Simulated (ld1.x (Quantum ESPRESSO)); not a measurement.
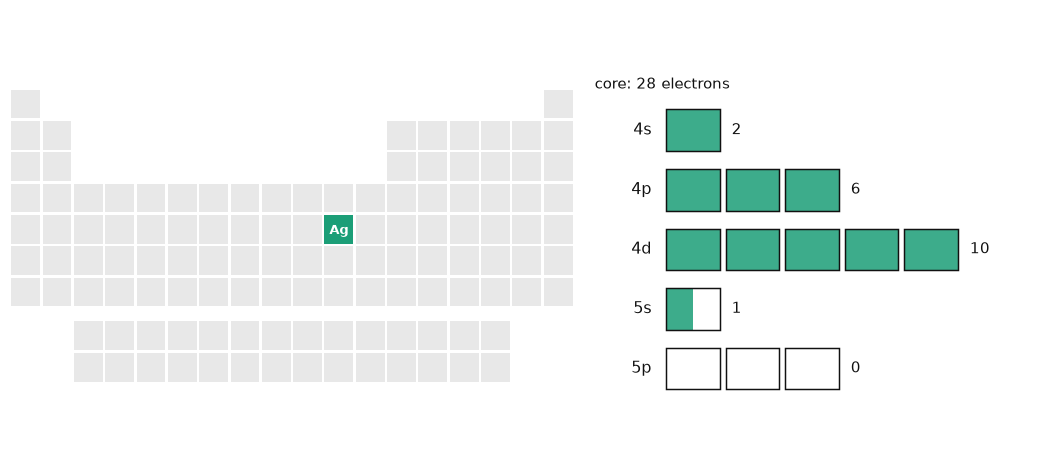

Left, the place of silver in the periodic table; right, the valence shells of the reference configuration: a box for each of the 2l + 1 orbitals, shaded by the share of the shell that is filled, with the electron count at the right.

**Pseudopotential generation: Ag (part 1 of 2)**

- system: silver (Ag, Z = 47), core [Ar] 3d10, reference valence 4s2 4p6 4d10 5s1 5p0, valence charge 19.
- method: PAW potential, PBE, fully relativistic, made with ld1.x (Quantum ESPRESSO) 7.5

**Input file**
```
 &input
   title='Ag', zed=47., rel=2, dft='PBE', iswitch=3,
   config='[Kr] 4d10 4f-2 5s1 5p0', rel_dist='average',
   nld=7, rlderiv=2.15, eminld=-9.0, emaxld=5.0, deld=0.04
 /
 &inputp
   pseudotype=3, lpaw=.true., tm=.true., lloc=3,
   nlcc=.true., new_core_ps=.true.,
   which_augfun='BESSEL', rmatch_augfun=1.20,
   file_pseudopw='Ag.UPF', file_wfcaegen='ae.wfc', file_wfcncgen='nc.wfc', file_beta='beta', file_chi='chi', file_wfcusgen='us.wfc'
 /
7
4S  1  0   2.00   0.00  1.20  1.35  0.0
5S  2  0   1.00   0.00  1.20  1.35  0.0
4P  2  1   6.00   0.00  1.35  1.55  0.0
5P  3  1   0.00   0.00  1.35  1.55  0.0
4D  3  2  10.00   0.00  1.30  1.90  0.0
4D  3  2   0.00   2.00  1.30  1.90  0.0
4F  4  3  -2.00   0.15  1.95  1.95  0.0
 &test
   configts(1)='4s2 4p6 4d10 5s1 5p0'
 /
```

**Input of the test run**
```
 &input
   title='Ag', zed=47., rel=2, dft='PBE', iswitch=2,
   config='[Kr] 4d10 4f-2 5s1 5p0', rel_dist='average'
 /
 &test
   file_pseudo='Ag.UPF', nconf=8,
   configts(1)='4s2 4p6 4d10 5s1 5p0',
   configts(2)='4s2 4p6 4d10 5s0 5p0',
   configts(3)='4s2 4p6 4d9 5s0 5p0',
   configts(4)='4s2 4p6 4d8 5s0 5p0',
   configts(5)='4s2 4p6 4d10 5s0.5 5p0',
   configts(6)='4s2 4p6 4d9 5s1 5p1',
   configts(7)='4s2 4p6 4d9 5s1 5p0',
   configts(8)='4s2 4p6 4d9 5s2 5p0'
 /
```

Hardware: 1 CPU thread, shared host.

Run as:
```bash
ld1.x < Ag.in > Ag.out
```

**Output**
```
     Program LD1 v.7.5
     --------------------------- All-electron run ----------------------------

     Ag
     dirac relativistic calculation

     atomic number is 47.00
     dft =PBE   lsd =0 sic =0 latt =0  beta=0.20 tr2=1.0E-14
     Exchange-correlation= PBE
                           (   1   4   3   4   0   0   0)
     mesh =1237 r(mesh) =  99.46963 a.u. xmin = -7.00 dx = 0.01250
     1 Ry =  13.60569312 eV, c = 137.03599908

     n l j   nl                  e(Ry)          e(Ha)          e(eV)
     Spin orbit split results
     1 0 0.5 1S 1( 2.00)     -1860.6599      -930.3300    -25315.5680
     2 0 0.5 2S 1( 2.00)      -273.8829      -136.9415     -3726.3670
     2 1 0.5 2P 1( 2.00)      -254.5090      -127.2545     -3462.7719
     2 1 1.5 2P 1( 4.00)      -241.6227      -120.8113     -3287.4438
     3 0 0.5 3S 1( 2.00)       -50.2127       -25.1064      -683.1791
     3 1 0.5 3P 1( 2.00)       -42.5076       -21.2538      -578.3449
     3 1 1.5 3P 1( 4.00)       -40.2334       -20.1167      -547.4030
     4 0 0.5 4S 1( 2.00)        -6.9819        -3.4910       -94.9941
     4 1 0.5 4P 1( 2.00)        -4.5601        -2.2801       -62.0437
     4 1 1.5 4P 1( 4.00)        -4.1864        -2.0932       -56.9595
     3 2 1.5 3D 1( 4.00)       -26.5975       -13.2988      -361.8780
     3 2 2.5 3D 1( 6.00)       -26.1396       -13.0698      -355.6473
     4 2 1.5 4D 1( 4.00)        -0.5720        -0.2860        -7.7820
     4 2 2.5 4D 1( 6.00)        -0.5310        -0.2655        -7.2253
     5 0 0.5 5S 1( 1.00)        -0.3238        -0.1619        -4.4058
     5 1 0.5 5P 1( 0.00)        -0.0598        -0.0299        -0.8141
     5 1 1.5 5P 1( 0.00)        -0.0518        -0.0259        -0.7046
     Averaged results
     1 0     1S 1( 2.00)     -1860.6599      -930.3300    -25315.5680
     2 0     2S 1( 2.00)      -273.8829      -136.9415     -3726.3670
     2 1     2P 1( 6.00)      -245.9181      -122.9591     -3345.8865
     3 0     3S 1( 2.00)       -50.2127       -25.1064      -683.1791
     3 1     3P 1( 6.00)       -40.9914       -20.4957      -557.7169
     4 0     4S 1( 2.00)        -6.9819        -3.4910       -94.9941
     4 1     4P 1( 6.00)        -4.3110        -2.1555       -58.6543
     3 2     3D 1(10.00)       -26.3228       -13.1614      -358.1396
     4 2     4D 1(10.00)        -0.5474        -0.2737        -7.4480
     5 0     5S 1( 1.00)        -0.3238        -0.1619        -4.4058
     5 1     5P 1( 0.00)        -0.0545        -0.0272        -0.7411

     final scf error:  1.4E-15 reached in  28 iterations

     Etot =  -10634.487715 Ry,   -5317.243857 Ha, -144689.576367 eV

     Ekin =   11129.560654 Ry,    5564.780327 Ha,  151425.386858 eV
     Encl =  -25790.798829 Ry,  -12895.399415 Ha, -350901.694265 eV
     Eh   =    4325.638846 Ry,    2162.819423 Ha,   58853.314706 eV
     Exc  =    -298.888387 Ry,    -149.444193 Ha,   -4066.583666 eV

     normalization and overlap integrals

     s(1S/1S) =  1.000000  <r> =   0.0311  <r2> =    0.0013  r(max) =   0.0202
     s(2S/2S) =  1.000000  <r> =   0.1345  <r2> =    0.0214  r(max) =   0.1136
     s(2P/2P) =  1.000000  <r> =   0.1141  <r2> =    0.0160  r(max) =   0.0885
     s(2P/2P) =  1.000000  <r> =   0.1192  <r2> =    0.0173  r(max) =   0.0930
     s(3S/3S) =  1.000000  <r> =   0.3683  <r2> =    0.1553  r(max) =   0.3328
     s(3P/3P) =  1.000000  <r> =   0.3600  <r2> =    0.1507  r(max) =   0.3206
     s(3P/3P) =  1.000000  <r> =   0.3709  <r2> =    0.1598  r(max) =   0.3287
     s(4S/4S) =  1.000000  <r> =   0.9121  <r2> =    0.9435  r(max) =   0.8186
     s(4P/4P) =  1.000000  <r> =   0.9797  <r2> =    1.1012  r(max) =   0.8606
     s(4P/4P) =  1.000000  <r> =   1.0114  <r2> =    1.1743  r(max) =   0.8824
     s(3D/3D) =  1.000000  <r> =   0.3437  <r2> =    0.1409  r(max) =   0.2725
     s(3D/3D) =  1.000000  <r> =   0.3472  <r2> =    0.1436  r(max) =   0.2759
     s(4D/4D) =  1.000000  <r> =   1.4025  <r2> =    2.4486  r(max) =   1.0252
     s(4D/4D) =  1.000000  <r> =   1.4290  <r2> =    2.5507  r(max) =   1.0381
     s(5S/5S) =  1.000000  <r> =   3.1662  <r2> =   11.7180  r(max) =   2.4902
     s(5P/5P) =  1.000000  <r> =   5.1650  <r2> =   32.6579  r(max) =   3.7149
     s(5P/5P) =  1.000000  <r> =   5.4395  <r2> =   36.2386  r(max) =   3.9054

     ------------------------ End of All-electron run ------------------------

     --------------------- Generating PAW atomic setup --------------------

      Generating local pot.: lloc=3, j= 2.50, matching radius rcloc =   1.9500

      Generating local pot.: lloc=3, j= 3.50, matching radius rcloc =   1.9500

      Computing core charge for nlcc:

       r > 0.59 : true rho core
      Core charge pseudized with two Bessel functions
      Integrated core pseudo-charge :  17.23

     Fully relativistic calculation: |psi|^2

     Wfc 4S LC norm =  0.99955909 SC norm =  0.00044084 missing  0.00000007
     Speed at rcutus      0.987 a.u.,  v/c =  0.007203,  (v/c)^2 = -0.00005189

     Wfc 5S LC norm =  0.99996362 SC norm =  0.00003342 missing  0.00000296
     Speed at rcutus      0.450 a.u.,  v/c =  0.003282,  (v/c)^2 =  0.00001077

     Wfc 4P LC norm =  0.99961719 SC norm =  0.00038272 missing  0.00000009
     Speed at rcutus      0.623 a.u.,  v/c =  0.004544,  (v/c)^2 = -0.00002065

     Wfc 4P LC norm =  0.99963733 SC norm =  0.00036233 missing  0.00000034
     Speed at rcutus      0.584 a.u.,  v/c =  0.004264,  (v/c)^2 = -0.00001818

     Wfc 5P LC norm =  0.99998759 SC norm =  0.00001149 missing  0.00000092
     Speed at rcutus      0.247 a.u.,  v/c =  0.001805,  (v/c)^2 =  0.00000326

     Wfc 5P LC norm =  0.99998901 SC norm =  0.00000818 missing  0.00000282
     Speed at rcutus      0.201 a.u.,  v/c =  0.001465,  (v/c)^2 =  0.00000215

     Wfc 4D LC norm =  0.99979230 SC norm =  0.00020767 missing  0.00000003
     Speed at rcutus      0.581 a.u.,  v/c =  0.004239,  (v/c)^2 =  0.00001797

     Wfc 4D LC norm =  0.99979835 SC norm =  0.00019768 missing  0.00000398
     Speed at rcutus      0.600 a.u.,  v/c =  0.004375,  (v/c)^2 =  0.00001914
      Wfc-us  4S rcutus= 1.350  Estimated cut-off energy=    29.52 Ry
      Wfc-us  5S rcutus= 1.350  Estimated cut-off energy=    57.58 Ry
      Wfc-us  4P rcutus= 1.568  Estimated cut-off energy=    34.75 Ry
      Wfc-us  4P rcutus= 1.568  Estimated cut-off energy=    34.53 Ry
      Wfc-us  5P rcutus= 1.568  Estimated cut-off energy=    64.01 Ry
      Wfc-us  5P rcutus= 1.568  Estimated cut-off energy=    63.01 Ry
      Wfc-us  4D rcutus= 1.915  Estimated cut-off energy=    31.99 Ry
      Wfc-us  4D rcutus= 1.915  Estimated cut-off energy=    31.94 Ry
      Wfc-us  4D rcutus= 1.915  Estimated cut-off energy=    57.64 Ry
      Wfc-us  4D rcutus= 1.915  Estimated cut-off energy=    57.40 Ry

     Required augmentation: BESSEL   radius:    1.200000
     Suggested rho cutoff for augmentation:  68.26 Ry

     Estimated PAW energy = -557.879141 Ryd

     The PAW screened D coefficients
    13.90155     3.95061     0.00000     0.00000     0.00000     0.00000
     0.00000     0.00000     0.00000     0.00000
     3.95061     1.12712     0.00000     0.00000     0.00000     0.00000
     0.00000     0.00000     0.00000     0.00000
     0.00000     0.00000     0.84178     0.00000     0.81837     0.00000
     0.00000     0.00000     0.00000     0.00000
     0.00000     0.00000     0.00000     1.45497     0.00000     0.73187
     0.00000     0.00000     0.00000     0.00000
     0.00000     0.00000     0.81837     0.00000     0.15213     0.00000
     0.00000     0.00000     0.00000     0.00000
     0.00000     0.00000     0.00000     0.73187     0.00000     0.13070
     0.00000     0.00000     0.00000     0.00000
     0.00000     0.00000     0.00000     0.00000     0.00000     0.00000
    -0.20439     0.00000     0.74640     0.00000
     0.00000     0.00000     0.00000     0.00000     0.00000     0.00000
     0.00000    -0.16164     0.00000     0.72813
     0.00000     0.00000     0.00000     0.00000     0.00000     0.00000
     0.74640     0.00000    -0.58070     0.00000
     0.00000     0.00000     0.00000     0.00000     0.00000     0.00000
     0.00000     0.72813     0.00000    -0.45956

     The PAW descreened D coefficients (US)
     2.80273     0.23701     0.00000     0.00000     0.00000     0.00000
     0.00000     0.00000     0.00000     0.00000
     0.23701    -0.12510     0.00000     0.00000     0.00000     0.00000
     0.00000     0.00000     0.00000     0.00000
     0.00000     0.00000     3.97567     0.00000    -0.44268     0.00000
     0.00000     0.00000     0.00000     0.00000
     0.00000     0.00000     0.00000     3.61175     0.00000    -0.26979
     0.00000     0.00000     0.00000     0.00000
     0.00000     0.00000    -0.44268     0.00000    -0.50627     0.00000
     0.00000     0.00000     0.00000     0.00000
     0.00000     0.00000     0.00000    -0.26979     0.00000    -0.32234
     0.00000     0.00000     0.00000     0.00000
     0.00000     0.00000     0.00000     0.00000     0.00000     0.00000
     6.52322     0.00000    -0.28074     0.00000
     0.00000     0.00000     0.00000     0.00000     0.00000     0.00000
     0.00000     6.27233     0.00000    -0.06401
     0.00000     0.00000     0.00000     0.00000     0.00000     0.00000
    -0.28074     0.00000    -8.54086     0.00000
     0.00000     0.00000     0.00000     0.00000     0.00000     0.00000
     0.00000    -0.06401     0.00000    -7.63320

     ------------------- End of pseudopotential generation -------------------

     --------------------------- All-electron run ----------------------------

     Ag
     dirac relativistic calculation

     atomic number is 47.00
     dft = SLA  PW   PBX  PBC   lsd =0 sic =0 latt =0  beta=0.20 tr2=1.0E-14
     Exchange-correlation=  SLA  PW   PBX  PBC
                           (   1   4   3   4   0   0   0)
     mesh =1237 r(mesh) =  99.46963 a.u. xmin = -7.00 dx = 0.01250
     1 Ry =  13.60569312 eV, c = 137.03599908

     n l j   nl                  e(Ry)          e(Ha)          e(eV)
     Spin orbit split results
     1 0 0.5 1S 1( 2.00)     -1860.6599      -930.3300    -25315.5680
     2 0 0.5 2S 1( 2.00)      -273.8829      -136.9415     -3726.3670
     2 1 0.5 2P 1( 2.00)      -254.5090      -127.2545     -3462.7719
     2 1 1.5 2P 1( 4.00)      -241.6227      -120.8113     -3287.4438
     3 0 0.5 3S 1( 2.00)       -50.2127       -25.1064      -683.1791
     3 1 0.5 3P 1( 2.00)       -42.5076       -21.2538      -578.3449
     3 1 1.5 3P 1( 4.00)       -40.2334       -20.1167      -547.4030
     4 0 0.5 4S 1( 2.00)        -6.9819        -3.4910       -94.9941
     4 1 0.5 4P 1( 2.00)        -4.5601        -2.2801       -62.0437
     4 1 1.5 4P 1( 4.00)        -4.1864        -2.0932       -56.9595
     3 2 1.5 3D 1( 4.00)       -26.5975       -13.2988      -361.8780
     3 2 2.5 3D 1( 6.00)       -26.1396       -13.0698      -355.6473
     4 2 1.5 4D 1( 4.00)        -0.5720        -0.2860        -7.7820
     4 2 2.5 4D 1( 6.00)        -0.5310        -0.2655        -7.2253
     5 0 0.5 5S 1( 1.00)        -0.3238        -0.1619        -4.4058
     5 1 0.5 5P 1( 0.00)        -0.0598        -0.0299        -0.8141
     5 1 1.5 5P 1( 0.00)        -0.0518        -0.0259        -0.7046
     Averaged results
     1 0     1S 1( 2.00)     -1860.6599      -930.3300    -25315.5680
     2 0     2S 1( 2.00)      -273.8829      -136.9415     -3726.3670
     2 1     2P 1( 6.00)      -245.9181      -122.9591     -3345.8865
     3 0     3S 1( 2.00)       -50.2127       -25.1064      -683.1791
     3 1     3P 1( 6.00)       -40.9914       -20.4957      -557.7169
     4 0     4S 1( 2.00)        -6.9819        -3.4910       -94.9941
     4 1     4P 1( 6.00)        -4.3110        -2.1555       -58.6543
     3 2     3D 1(10.00)       -26.3228       -13.1614      -358.1396
     4 2     4D 1(10.00)        -0.5474        -0.2737        -7.4480
     5 0     5S 1( 1.00)        -0.3238        -0.1619        -4.4058
     5 1     5P 1( 0.00)        -0.0545        -0.0272        -0.7411

     final scf error:  1.4E-15 reached in  28 iterations

     Etot =  -10634.487715 Ry,   -5317.243857 Ha, -144689.576367 eV

     Ekin =   11129.560654 Ry,    5564.780327 Ha,  151425.386858 eV
     Encl =  -25790.798829 Ry,  -12895.399415 Ha, -350901.694265 eV
     Eh   =    4325.638846 Ry,    2162.819423 Ha,   58853.314706 eV
     Exc  =    -298.888387 Ry,    -149.444193 Ha,   -4066.583666 eV

     normalization and overlap integrals

     s(1S/1S) =  1.000000  <r> =   0.0311  <r2> =    0.0013  r(max) =   0.0202
     s(2S/2S) =  1.000000  <r> =   0.1345  <r2> =    0.0214  r(max) =   0.1136
     s(2P/2P) =  1.000000  <r> =   0.1141  <r2> =    0.0160  r(max) =   0.0885
     s(2P/2P) =  1.000000  <r> =   0.1192  <r2> =    0.0173  r(max) =   0.0930
     s(3S/3S) =  1.000000  <r> =   0.3683  <r2> =    0.1553  r(max) =   0.3328
     s(3P/3P) =  1.000000  <r> =   0.3600  <r2> =    0.1507  r(max) =   0.3206
     s(3P/3P) =  1.000000  <r> =   0.3709  <r2> =    0.1598  r(max) =   0.3287
     s(4S/4S) =  1.000000  <r> =   0.9121  <r2> =    0.9435  r(max) =   0.8186
     s(4P/4P) =  1.000000  <r> =   0.9797  <r2> =    1.1012  r(max) =   0.8606
     s(4P/4P) =  1.000000  <r> =   1.0114  <r2> =    1.1743  r(max) =   0.8824
     s(3D/3D) =  1.000000  <r> =   0.3437  <r2> =    0.1409  r(max) =   0.2725
     s(3D/3D) =  1.000000  <r> =   0.3472  <r2> =    0.1436  r(max) =   0.2759
     s(4D/4D) =  1.000000  <r> =   1.4025  <r2> =    2.4486  r(max) =   1.0252
     s(4D/4D) =  1.000000  <r> =   1.4290  <r2> =    2.5507  r(max) =   1.0381
     s(5S/5S) =  1.000000  <r> =   3.1662  <r2> =   11.7180  r(max) =   2.4902
     s(5P/5P) =  1.000000  <r> =   5.1650  <r2> =   32.6579  r(max) =   3.7149
     s(5P/5P) =  1.000000  <r> =   5.4395  <r2> =   36.2386  r(max) =   3.9054

     ------------------------ End of All-electron run ------------------------

     Computing logarithmic derivative in   2.15679
     Computing logarithmic derivative in   2.15679
     Computing the partial wave expansion
     R is outside the sphere for l=    0 j= 0.50
     R is outside the sphere for l=    0 j= 0.50
     R is outside the sphere for l=    1 j= 0.50
     R is outside the sphere for l=    1 j= 0.50
     R is outside the sphere for l=    1 j= 1.50
     R is outside the sphere for l=    1 j= 1.50
     R is outside the sphere for l=    2 j= 1.50
     R is outside the sphere for l=    2 j= 1.50
     R is outside the sphere for l=    2 j= 2.50
     R is outside the sphere for l=    2 j= 2.50
       no projector for channel:   3
       no projector for channel:   3

     ---------------------- Testing the pseudopotential ----------------------

     Ag
     dirac relativistic calculation

     atomic number is 47.00   valence charge is 19.00
     dft = SLA  PW   PBX  PBC   lsd =0 sic =0 latt =0  beta=0.20 tr2=1.0E-14
     mesh =1237 r(mesh) =  99.46963 xmin = -7.00 dx = 0.01250

     n l  j  nl             e AE (Ry)       e PS (Ry)    De AE-PS (Ry)
     1 0 0.5 4S   1( 2.00)       -6.98194       -6.98194        0.00000
     2 1 0.5 4P   1( 2.00)       -4.56013       -4.56013        0.00000
     2 1 1.5 4P   1( 4.00)       -4.18645       -4.18645        0.00000
     3 2 1.5 4D   1( 4.00)       -0.57197       -0.57197        0.00000
     3 2 2.5 4D   1( 6.00)       -0.53105       -0.53105        0.00000
     2 0 0.5 5S   1( 1.00)       -0.32382       -0.32382        0.00000
     3 1 0.5 5P   1( 0.00)       -0.05984       -0.05983       -0.00000
     3 1 1.5 5P   1( 0.00)       -0.05179       -0.05179        0.00000

     eps = 3.8E-15  iter =  4

     Etot =  -10634.487715 Ry,   -5317.243857 Ha, -144689.576367 eV
     Etotps =  -557.879137 Ry,    -278.939568 Ha,   -7590.332333 eV

     Ekin =     396.274001 Ry,     198.137001 Ha,    5391.582457 eV
     Encl =    -912.928195 Ry,    -456.464097 Ha,  -12421.020862 eV
     Ehrt =     257.663489 Ry,     128.831744 Ha,    3505.690355 eV
     Ecxc =    -298.888432 Ry,    -149.444216 Ha,   -4066.584283 eV
     (Ecc =     -82.555081 Ry,     -41.277541 Ha,   -1123.219104 eV)

     ---------------------- End of pseudopotential test ----------------------
```

**Output of the test run (extracts)**
```
     ---------------------- Testing the pseudopotential ----------------------

     Ag
     dirac relativistic calculation

     atomic number is 47.00   valence charge is 19.00
     dft =SLA  PW   PBX  PBC   lsd =0 sic =0 latt =0  beta=0.20 tr2=1.0E-14
     mesh =1237 r(mesh) =  99.46963 xmin = -7.00 dx = 0.01250

     n l  j  nl             e AE (Ry)       e PS (Ry)    De AE-PS (Ry)
     1 0 0.5 4S   1( 2.00)       -6.98194       -6.98194        0.00000
     2 1 0.5 4P   1( 2.00)       -4.56013       -4.56013        0.00000
     2 1 1.5 4P   1( 4.00)       -4.18645       -4.18645        0.00000
     3 2 1.5 4D   1( 4.00)       -0.57197       -0.57197        0.00000
     3 2 2.5 4D   1( 6.00)       -0.53105       -0.53105        0.00000
     2 0 0.5 5S   1( 1.00)       -0.32382       -0.32382        0.00000
     3 1 0.5 5P   1( 0.00)       -0.05984       -0.05983       -0.00000
     3 1 1.5 5P   1( 0.00)       -0.05179       -0.05179        0.00000

     eps = 3.8E-15  iter =  4

     Etot =  -10634.487715 Ry,   -5317.243857 Ha, -144689.576367 eV
     Etotps =  -557.879137 Ry,    -278.939568 Ha,   -7590.332333 eV

     Ekin =     396.274001 Ry,     198.137001 Ha,    5391.582457 eV
     Encl =    -912.928195 Ry,    -456.464097 Ha,  -12421.020862 eV
     Ehrt =     257.663489 Ry,     128.831744 Ha,    3505.690355 eV
     Ecxc =    -298.888432 Ry,    -149.444216 Ha,   -4066.584283 eV
     (Ecc =     -82.555081 Ry,     -41.277541 Ha,   -1123.219104 eV)

     ---------------------- End of pseudopotential test ----------------------
```

(Continued in part 2.) Outcome of the run: generated.

The run behind this took 2.1 s on one thread (processor not recorded).
